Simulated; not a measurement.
## AlH₃O₂: nudged elastic band

AlH₃O₂, computed with RKS B3LYP/def2-mTZVP.

It belongs to a series of runs on one base structure; here: band between the two ends. Figures and captions count atoms from 1; the log counts them from 0 in places.

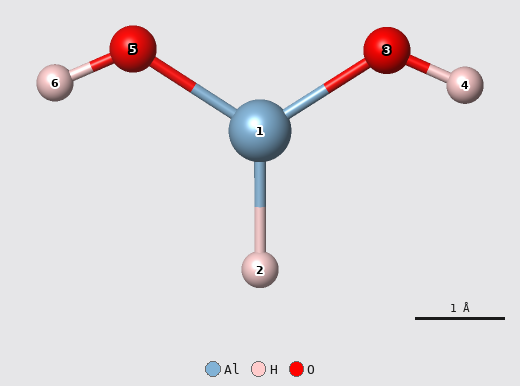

The structure as given in the input (ball-and-stick view, seen on its broad side; atoms are numbered from 1 in the order of the input). Sticks mark near contacts. Bond lengths as drawn: Al–H 1.58 Å, Al–O 1.70 Å and H–O 0.96 Å.

Input:
```yaml
crystal:
  periodic: [false, false, false]
  atoms:
    - { symbol: Al, position_ang: [0.251804, -0.287493, 0.278422] }
    - { symbol: H, position_ang: [0.058668, -0.199999, 1.840284] }
    - { symbol: O, position_ang: [1.782609, -0.364113, -0.456751] }
    - { symbol: H, position_ang: [2.607003, -0.358174, 0.038534] }
    - { symbol: O, position_ang: [-1.053057, -0.313058, -0.810775] }
    - { symbol: H, position_ang: [-1.973227, -0.275762, -0.533714] }
basis:
  gaussian: { orbitals: def2-mTZVP }
hamiltonian:
  xc: b3lyp
neb:
  order_check: false
  images: 7
  f_tol: 0.03
  max_iterations: 60
  final_atoms:
    - { symbol: Al, position_ang: [-0.59417801, 0.7852195, 0.55655556] }
    - { symbol: H, position_ang: [1.83669802, -0.5284143, 1.29980527] }
    - { symbol: O, position_ang: [1.46813367, -0.11928131, 0.50248717] }
    - { symbol: H, position_ang: [1.20060622, -0.84210454, -0.09841541] }
    - { symbol: O, position_ang: [-0.72671481, -0.47215647, -0.68208285] }
    - { symbol: H, position_ang: [-1.5107451, -0.62186188, -1.22234974] }
  initial_path:
    images:
      - { positions_ang: [[0.251804, -0.287493, 0.278422], [0.058668, -0.199999, 1.840284], [1.782609, -0.364113, -0.456751], [2.607003, -0.358174, 0.038534], [-1.053057, -0.313058, -0.810775], [-1.973227, -0.275762, -0.533714]] }
      - { positions_ang: [[0.18546443, -0.21746761, 0.22057555], [0.3067353, -0.19626123, 1.73954454], [1.82063646, -0.266462, -0.24299874], [2.52483425, -0.48693045, 0.05241533], [-1.17811738, -0.21827297, -0.81882382], [-1.98575307, -0.41320474, -0.59471286]] }
      - { positions_ang: [[0.11912487, -0.14744221, 0.1627291], [0.55480259, -0.19252347, 1.63880507], [1.85866393, -0.16881101, -0.02924647], [2.44266551, -0.6156869, 0.06629665], [-1.30317776, -0.12348793, -0.82687263], [-1.99827914, -0.55064748, -0.65571172]] }
      - { positions_ang: [[0.0527853, -0.07741682, 0.10488266], [0.80286989, -0.1887857, 1.53806561], [1.89669139, -0.07116001, 0.18450579], [2.36049676, -0.74444335, 0.08017798], [-1.42823814, -0.0287029, -0.83492145], [-2.01080521, -0.68809021, -0.71671058]] }
      - { positions_ang: [[-0.01355427, -0.00739142, 0.04703621], [1.05093719, -0.18504794, 1.43732614], [1.93471886, 0.02649098, 0.39825805], [2.27832801, -0.8731998, 0.09405931], [-1.55329852, 0.06608213, -0.84297027], [-2.02333128, -0.82553295, -0.77770944]] }
      - { positions_ang: [[-0.1587102, 0.19076131, 0.17441605], [1.2473774, -0.27088953, 1.40294592], [1.81807256, -0.00995209, 0.42431533], [2.00889757, -0.86542599, 0.04594063], [-1.34665259, -0.06847752, -0.80274841], [-1.89518473, -0.77461518, -0.88886951]] }
      - { positions_ang: [[-0.30386614, 0.38891404, 0.30179589], [1.4438176, -0.35673112, 1.3685657], [1.70142627, -0.04639516, 0.45037261], [1.73946712, -0.85765217, -0.00217805], [-1.14000666, -0.20303717, -0.76252656], [-1.76703819, -0.72369742, -1.00002959]] }
      - { positions_ang: [[-0.44902208, 0.58706677, 0.42917572], [1.64025781, -0.44257271, 1.33418548], [1.58477997, -0.08283824, 0.47642989], [1.47003667, -0.84987836, -0.05029673], [-0.93336073, -0.33759682, -0.7223047], [-1.63889164, -0.67277965, -1.11118966]] }
      - { positions_ang: [[-0.59417801, 0.7852195, 0.55655556], [1.83669802, -0.5284143, 1.29980527], [1.46813367, -0.11928131, 0.50248717], [1.20060622, -0.84210454, -0.09841541], [-0.72671481, -0.47215647, -0.68208285], [-1.5107451, -0.62186188, -1.22234974]] }
```

Launch command:
```bash
dft run input.yaml --threads 1 --pin off --max-ram 2048MiB --backend cpu --events-out ev --progress --plain --runs-dir out
```

Output:
```
Engine: dft, aarch64-unknown-linux-gnu
Functional definition: B3LYP
  parameter a0 = 0.2
  parameter ax = 0.72
  parameter ac = 0.81
  exchange = (1 - a0 - ax)*slater_x + ax*b88_x + a0*exact_x
  correlation = (1 - ac)*vwn_rpa_c + ac*lyp_c
684 factors; their error is unknown
mean field evaluation 1: about -10733.1323 eV, gradient 8.6e1 eV
mean field evaluation 2: about -10687.3945 eV, gradient 1.7e2 eV
mean field evaluation 4: about -10745.0091 eV, gradient 1.9e0 eV
mean field evaluation 8: about -10745.0595 eV, gradient 9.1e-3 eV
mean field -10745.05951020 eV, -394.8736537370 hartree, gradient 4.6e-5 eV, S^2 0.000000; 0 other end points of the search recorded, 0 dependent functions left out
the calculation of the forces begins
reference -10745.05974125 eV, -394.8736622279 hartree; 16, 16 occupied and 63, 63 virtual orbitals, 684 factors
684 factors; their error is unknown
mean field evaluation 16: about -10674.2943 eV, gradient 1.8e2 eV
mean field -10743.49894229 eV, -394.8163039239 hartree, gradient 1.0e-5 eV, S^2 0.000000; 0 other end points of the search recorded, 0 dependent functions left out
[... from here on the field's lines of each further geometry are left out, up to the last ...]
NEB iter   1: max|band force component| = 2.166e1 eV/Å  barrier→ = 4.0450 eV  barrier← = 2.4844 eV  Δτ_max = 0.1969 Å  (231 SCF iters)
NEB iter   2: max|band force component| = 4.280e0 eV/Å  barrier→ = 3.4758 eV  barrier← = 1.9152 eV  Δτ_max = 0.2000 Å  (225 SCF iters)
NEB iter   3: max|band force component| = 1.656e0 eV/Å  barrier→ = 3.1703 eV  barrier← = 1.6097 eV  Δτ_max = 0.1985 Å  (214 SCF iters)
NEB iter   4: max|band force component| = 7.440e-1 eV/Å  barrier→ = 3.0138 eV  barrier← = 1.4533 eV  Δτ_max = 0.1870 Å  (212 SCF iters)
NEB iter   5: max|band force component| = 5.885e-1 eV/Å  barrier→ = 3.0089 eV  barrier← = 1.4483 eV  Δτ_max = 0.1979 Å  (217 SCF iters)
NEB iter   6: max|band force component| = 3.407e0 eV/Å  barrier→ = 3.0074 eV  barrier← = 1.4468 eV  Δτ_max = 0.0980 Å  (223 SCF iters)
NEB iter   7: max|band force component| = 5.345e-1 eV/Å  barrier→ = 2.9979 eV  barrier← = 1.4373 eV  Δτ_max = 0.1152 Å  (199 SCF iters)
NEB iter   8: max|band force component| = 6.079e-1 eV/Å  barrier→ = 2.9686 eV  barrier← = 1.4081 eV  CI = image 4  Δτ_max = 0.0618 Å  (200 SCF iters)
NEB iter   9: max|band force component| = 2.329e-1 eV/Å  barrier→ = 2.9971 eV  barrier← = 1.4366 eV  CI = image 4  Δτ_max = 0.0193 Å  (200 SCF iters)
NEB iter  10: max|band force component| = 7.641e-2 eV/Å  barrier→ = 2.9957 eV  barrier← = 1.4351 eV  CI = image 4  Δτ_max = 0.0245 Å  (194 SCF iters)
NEB iter  11: max|band force component| = 7.461e-2 eV/Å  barrier→ = 2.9944 eV  barrier← = 1.4339 eV  CI = image 4  Δτ_max = 0.0243 Å  (194 SCF iters)
NEB iter  12: max|band force component| = 6.672e-2 eV/Å  barrier→ = 2.9943 eV  barrier← = 1.4337 eV  CI = image 4  Δτ_max = 0.0147 Å  (196 SCF iters)
NEB iter  13: max|band force component| = 4.168e-2 eV/Å  barrier→ = 2.9942 eV  barrier← = 1.4336 eV  CI = image 4  Δτ_max = 0.0136 Å  (196 SCF iters)
NEB iter  14: max|band force component| = 3.447e-2 eV/Å  barrier→ = 2.9942 eV  barrier← = 1.4336 eV  CI = image 4  Δτ_max = 0.0038 Å  (172 SCF iters)
the calculation of the forces begins
reference -10743.45840119 eV, -394.8148140662 hartree; 16, 16 occupied and 63, 63 virtual orbitals, 684 factors
684 factors; their error is unknown
mean field evaluation 960: about -10742.0653 eV, gradient 7.9e-5 eV
mean field -10742.06533959 eV, -394.7636199967 hartree, gradient 6.8e-6 eV, S^2 0.000000; 1 other end points of the search recorded, 0 dependent functions left out
the calculation of the forces begins
reference -10742.06555597 eV, -394.7636279483 hartree; 16, 16 occupied and 63, 63 virtual orbitals, 684 factors
NEB iter  15: max|band force component| = 2.511e-2 eV/Å  barrier→ = 2.9942 eV  barrier← = 1.4336 eV  CI = image 4  Δτ_max = 0.0000 Å  (348 SCF iters)
```

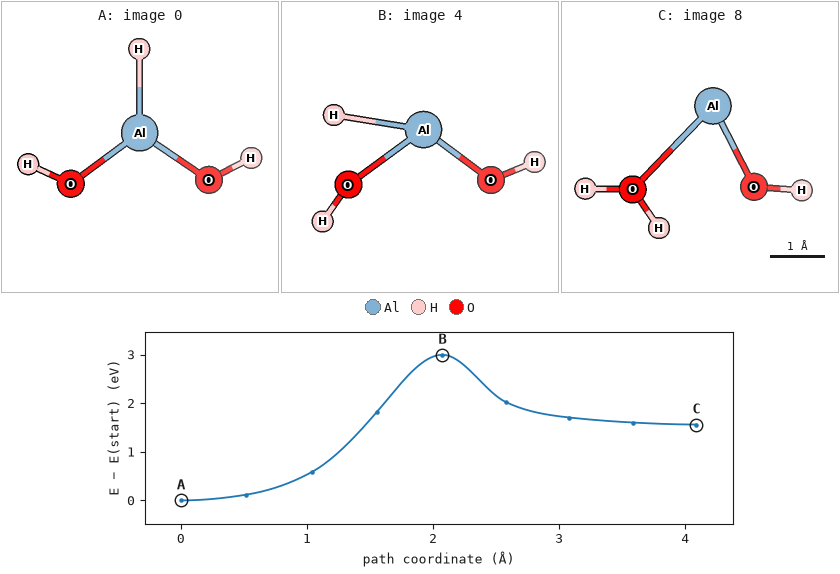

Images of the last band (counted from 0; ball-and-stick, seen at a tilt) above the energy along the path; the line is a cubic interpolation that uses the forces. The highest image is number 4, 2.994 eV above the start and 1.434 eV above the end (the climbing image); the end lies 1.561 eV above the start. The path is 4.09 Å long. The band converged in 15 iterations.

```
Total energy: -10742.06555597 eV, -394.7636279483 hartree
Atom 0 at    -0.193290     0.028784     0.515662 Å, force     0.001102     0.000190    -0.000099 eV/Å
Atom 1 at     1.211274    -0.078227     1.529738 Å, force    -0.001380    -0.000252    -0.000254 eV/Å
Atom 2 at     1.626379    -0.046550     0.237889 Å, force    -0.000199     0.000726     0.000609 eV/Å
Atom 3 at     2.150004    -0.795337    -0.111795 Å, force     0.000313    -0.000489    -0.000202 eV/Å
Atom 4 at    -1.080510    -0.432730    -0.874030 Å, force     0.000383    -0.000317    -0.002220 eV/Å
Atom 5 at    -2.040057    -0.474538    -0.941463 Å, force    -0.000218     0.000142     0.002167 eV/Å
Dipole moment:    -0.082511    -0.196820    -0.024486 e Å
this run last wrote the band of iteration 15 to [file]
```

The last band as extended XYZ (Å, eV, eV/Å):
```
6
Properties=species:S:1:pos:R:3:forces:R:3 image=0 energy=-10745.05951
Al    0.2518   -0.2875    0.2784   -0.0031   0.0015   0.0255
H     0.0587   -0.2000    1.8403    0.0025  -0.0013  -0.0230
O     1.7826   -0.3641   -0.4568    0.0023  -0.0001  -0.0008
H     2.6070   -0.3582    0.0385   -0.0074   0.0001  -0.0013
O    -1.0531   -0.3131   -0.8108    0.0004  -0.0001  -0.0020
H    -1.9732   -0.2758   -0.5337    0.0053   0.0000   0.0016
6
Properties=species:S:1:pos:R:3:forces:R:3 image=1 energy=-10744.94126
Al    0.2274   -0.1935    0.3596    0.0777  -0.0545  -0.0623
H     0.1720   -0.1435    1.9313   -0.2833  -0.0227  -0.0165
O     1.7610   -0.0999   -0.3606    0.0153  -0.1126  -0.2020
H     2.5100   -0.6335   -0.0879    0.1786   0.1039   0.0789
O    -1.0218   -0.3236   -0.7793    0.0073   0.0318   0.0255
H    -1.9747   -0.4045   -0.7071    0.0045   0.0541   0.1764
6
Properties=species:S:1:pos:R:3:forces:R:3 image=2 energy=-10744.47746
Al    0.1519   -0.1249    0.4102    0.4786  -0.1765  -0.1303
H     0.4854   -0.0767    1.9403   -1.1052   0.0237   0.4239
O     1.7437    0.0067   -0.1552    0.2134  -0.0001  -0.6990
H     2.3169   -0.7612   -0.1773    0.3154  -0.0057  -0.1154
O    -1.0387   -0.3745   -0.7700    0.0507   0.0941   0.2283
H    -1.9855   -0.4680   -0.8919    0.0471   0.0646   0.2925
6
Properties=species:S:1:pos:R:3:forces:R:3 image=3 energy=-10743.23686
Al    0.0036   -0.0580    0.4553    1.2361  -0.4023  -0.3622
H     0.8802   -0.0710    1.7889   -1.8139   0.1832   1.4229
O     1.6758   -0.0116    0.0488    0.3336   0.1174  -1.2779
H     2.2052   -0.7807   -0.1666    0.2698  -0.1057  -0.4184
O    -1.0704   -0.4024   -0.8242   -0.0342   0.1555   0.4282
H    -2.0207   -0.4749   -0.9461    0.0085   0.0518   0.2075
6
Properties=species:S:1:pos:R:3:forces:R:3 image=4 energy=-10742.06534
Al   -0.1933    0.0288    0.5157    0.0011   0.0002  -0.0001
H     1.2113   -0.0782    1.5297   -0.0014  -0.0003  -0.0003
O     1.6264   -0.0466    0.2379   -0.0002   0.0007   0.0006
H     2.1500   -0.7953   -0.1118    0.0003  -0.0005  -0.0002
O    -1.0805   -0.4327   -0.8740    0.0004  -0.0003  -0.0022
H    -2.0401   -0.4745   -0.9415   -0.0002   0.0001   0.0022
6
Properties=species:S:1:pos:R:3:forces:R:3 image=5 energy=-10743.03777
Al   -0.4472    0.1852    0.5630   -0.7398   0.2992   0.2054
H     1.5178   -0.1160    1.3487    0.8643  -0.2383  -0.4880
O     1.6060   -0.0852    0.3570   -0.0805   0.0361   0.3308
H     2.0799   -0.8769    0.0246   -0.1295   0.0360   0.2321
O    -1.0604   -0.4511   -0.9227    0.0458  -0.0646  -0.1181
H    -2.0223   -0.4547   -1.0146    0.0397  -0.0685  -0.1622
6
Properties=species:S:1:pos:R:3:forces:R:3 image=6 energy=-10743.35484
Al   -0.5965    0.4623    0.5614   -0.1157   0.0995   0.0485
H     1.7979   -0.1263    1.3454    0.1791  -0.0391  -0.0006
O     1.5349   -0.1552    0.4117   -0.0498   0.0034   0.0301
H     1.8256   -1.0172    0.0633   -0.1236   0.0037  -0.0463
O    -0.9861   -0.4709   -0.8601    0.0413  -0.0071   0.0437
H    -1.9020   -0.4913   -1.1657    0.0687  -0.0604  -0.0754
6
Properties=species:S:1:pos:R:3:forces:R:3 image=7 energy=-10743.45818
Al   -0.6154    0.6378    0.5694   -0.0141   0.0392   0.0098
H     1.8946   -0.2862    1.3264    0.0333  -0.0354  -0.0110
O     1.4645   -0.1472    0.4687   -0.0221   0.0155   0.0105
H     1.4796   -0.9967   -0.0065   -0.0919   0.0228  -0.0317
O    -0.8501   -0.4669   -0.7748    0.0428  -0.0099   0.0306
H    -1.6993   -0.5394   -1.2272    0.0520  -0.0322  -0.0082
6
Properties=species:S:1:pos:R:3:forces:R:3 image=8 energy=-10743.49894
Al   -0.5942    0.7852    0.5566   -0.0022   0.0018   0.0030
H     1.8367   -0.5284    1.2998    0.0044  -0.0002   0.0113
O     1.4681   -0.1193    0.5025    0.0000  -0.0038  -0.0100
H     1.2006   -0.8421   -0.0984   -0.0026   0.0019  -0.0019
O    -0.7267   -0.4722   -0.6821    0.0013   0.0041  -0.0010
H    -1.5107   -0.6219   -1.2224   -0.0009  -0.0039  -0.0015
```

Key numbers:

| quantity | value |
| --- | --- |
| outcome | converged |
| highest image above the start | 2.994 eV |
| highest image above the end | 1.434 eV |
| hardware | 1 thread of Arm Neoverse V2, 24 GiB of memory available, shared host |
| wall time | 2.7 min |
| peak memory | 0.13 GiB |

Remarks:

Whether the highest image is a saddle point, and of what order, was not checked.
